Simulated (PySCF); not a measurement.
# Run report: C₃H₇ClGeSi, excited-state calculation

C₃H₇ClGeSi, computed with TDDFT PBE0/def2-SVPD, vertical, gas phase, core orbitals frozen in the response (PySCF 2.14.0).

The geometry comes from this level: GFN2-xTB. It belongs to a series of runs on one base structure; here: C replaced by Ge.

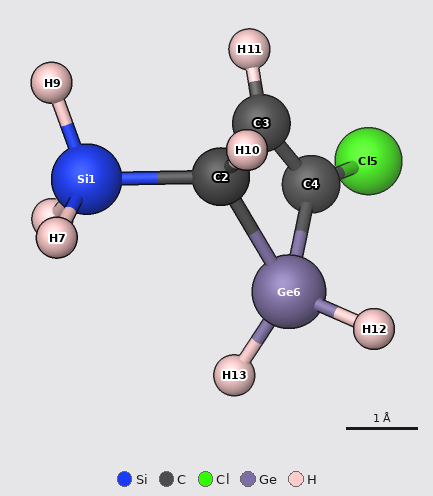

**Figure 1.** The input geometry (ball-and-stick view, seen at an oblique angle; atoms are numbered from 1 in the order of the input). Sticks mark near contacts. Bond lengths as drawn: C–C 1.33 to 1.50 Å, C–Cl 1.72 Å, C–Ge 1.97 to 2.02 Å, C–H 1.08 to 1.09 Å, C–Si 1.90 Å, Ge–H 1.51 Å and H–Si 1.46 to 1.47 Å.

## Input
```
{"job": {"kind": "uv", "xc": "PBE0", "basis": "def2-SVPD", "nstates": 8, "ntriplets": 3}, "charge": 0, "multiplicity": 1}
Si    -1.953121    -0.123539    -0.210474
C     -0.277036     0.138304     0.651586
C      0.574018     1.198146     0.008004
C      1.686004     0.608459    -0.435126
Cl     2.966789     1.351286    -1.303905
Ge     1.207532    -1.171553     0.248872
H     -2.640099    -1.228689     0.462493
H     -1.724707    -0.444799    -1.620591
H     -2.745887     1.102862    -0.090369
H     -0.436714     0.334941     1.713466
H      0.286982     2.235208    -0.077267
H      2.056098    -1.708747     1.381141
H      0.995755    -2.291392    -0.745559
```

The first line tells a small driver script what to run in PySCF; the rest is the geometry in Å.

Launch command:
```bash
OMP_NUM_THREADS=1 python <driver script> task.json out
```

## The program's output
```
coarse grid: 52992 points
cycle   1  E = -2943.8813680496  dE = -1.413e-02  |g| = 4.788e-01  |ddm| = 5.580e+00
cycle   2  E = -2943.8517297153  dE =  2.964e-02  |g| = 6.017e-01  |ddm| = 1.526e+00
cycle   3  E = -2943.9189361195  dE = -6.721e-02  |g| = 1.047e-01  |ddm| = 9.660e-01
cycle   4  E = -2943.9218863857  dE = -2.950e-03  |g| = 3.677e-02  |ddm| = 2.318e-01
cycle   5  E = -2943.9221673471  dE = -2.810e-04  |g| = 1.179e-02  |ddm| = 7.396e-02
cycle   6  E = -2943.9222022539  dE = -3.491e-05  |g| = 3.491e-03  |ddm| = 2.638e-02
cycle   7  E = -2943.9222052717  dE = -3.018e-06  |g| = 6.395e-04  |ddm| = 8.359e-03
final grid: 107944 points
cycle   8  E = -2943.9221763754  dE = -6.243e-08  |g| = 7.678e-04  |ddm| = 9.507e-03
cycle   9  E = -2943.9221762295  dE =  1.459e-07  |g| = 1.083e-03  |ddm| = 4.346e-03
cycle  10  E = -2943.9221765228  dE = -2.933e-07  |g| = 1.725e-04  |ddm| = 2.500e-03
cycle  11  E = -2943.9221765300  dE = -7.222e-09  |g| = 2.983e-05  |ddm| = 3.204e-04
cycle  12  E = -2943.9221765302  dE = -2.192e-10  |g| = 7.966e-06  |ddm| = 6.477e-05
```

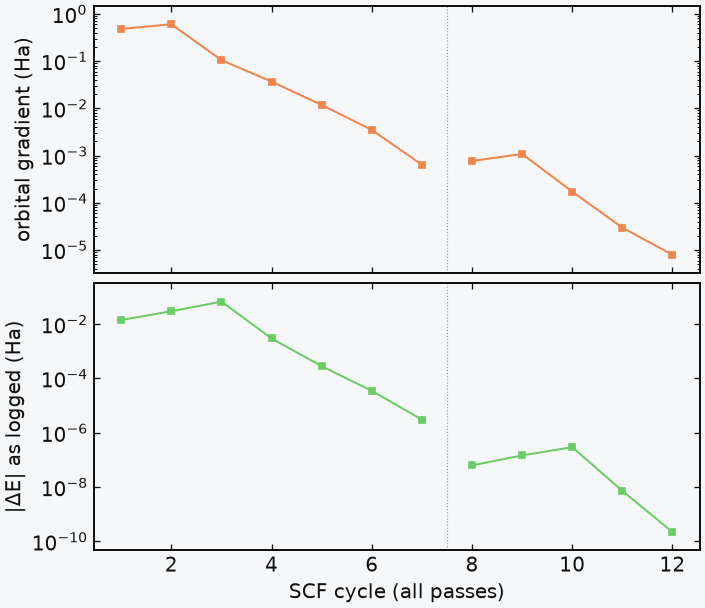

**Figure 2.** Convergence of the self-consistent field: orbital gradient and size of the energy change against the SCF cycle. The dotted line marks the change from a coarse to the final integration grid. The first 7 cycles use a coarse grid, the final grid takes over at cycle 8, and the field converges after 12 cycles in all.

```
converged SCF energy = -2943.9221765302

Static polarisability (au): isotropic 106.913, principal 82.858 106.543 131.337

Singlet excitations
state   eV       nm        f      main configurations
  1   5.4976    225.5   0.00277   H->L+1 0.90
  2   5.7603    215.2   0.11167   H->L 0.82
  3   6.1040    203.1   0.01129   H-1->L 0.88
  4   6.3561    195.1   0.00652   H->L+2 0.94
  5   6.4070    193.5   0.00780   H->L+3 0.89
  6   6.6433    186.6   0.02382   H-1->L+1 0.55, H-2->L 0.40
  7   6.6628    186.1   0.02445   H-2->L 0.49, H-1->L+1 0.35, H-2->L+1 0.09
  8   6.9733    177.8   0.00820   H->L+5 0.76, H->L+4 0.15

Triplet excitations (Tamm-Dancoff, eV): 3.8948 5.3223 5.6682
```

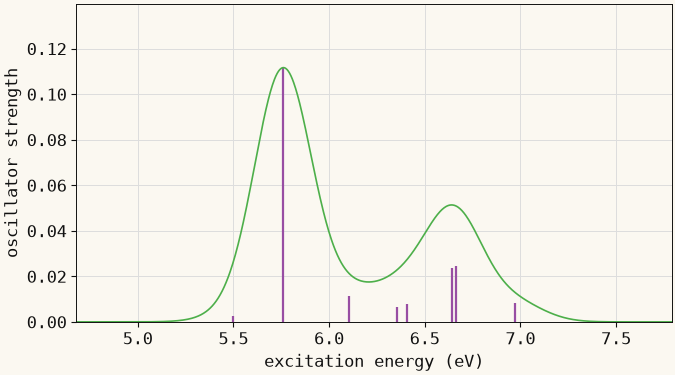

**Figure 3.** Computed excitations as sticks (degenerate states added up, dark ones marked on the axis), with a Gaussian envelope of 0.35 eV full width at half maximum, scaled to the tallest. Of the 8 states the lowest lies at 5.50 eV (f = 0.003); the strongest line is at 5.76 eV, or 215 nm (f = 0.112).

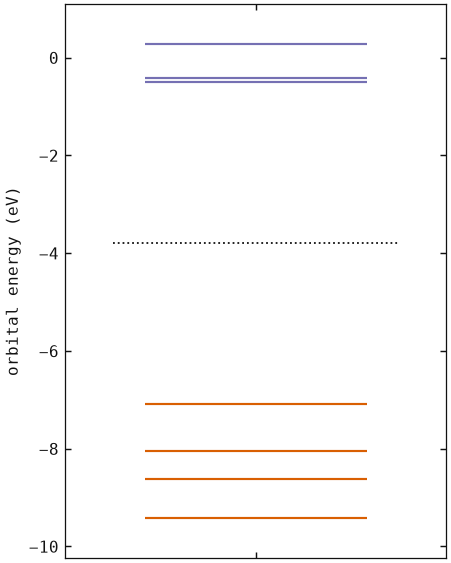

**Figure 4.** Orbital energies near the frontier; the dotted line parts filled from empty levels, and levels within 0.02 eV of each other stand side by side. Highest filled −7.09 eV, lowest empty −0.50 eV, 6.59 eV apart.

## Summary

- outcome: converged
- total energy: −2943.922177 hartree
- HOMO: −7.09 eV
- LUMO: −0.50 eV
- dipole moment: 1.87 D
- mean polarisability: 106.91 a.u.
- lowest singlet excitation: 5.50 eV
- hardware: 1 CPU thread, shared host
- wall time: 64 s
- peak memory: 0.84 GiB

## Notes

Spin–orbit coupling is left out, which matters for the heavy atoms.

Hardware used: one thread of Arm Neoverse N1. The machine was shared with other jobs.
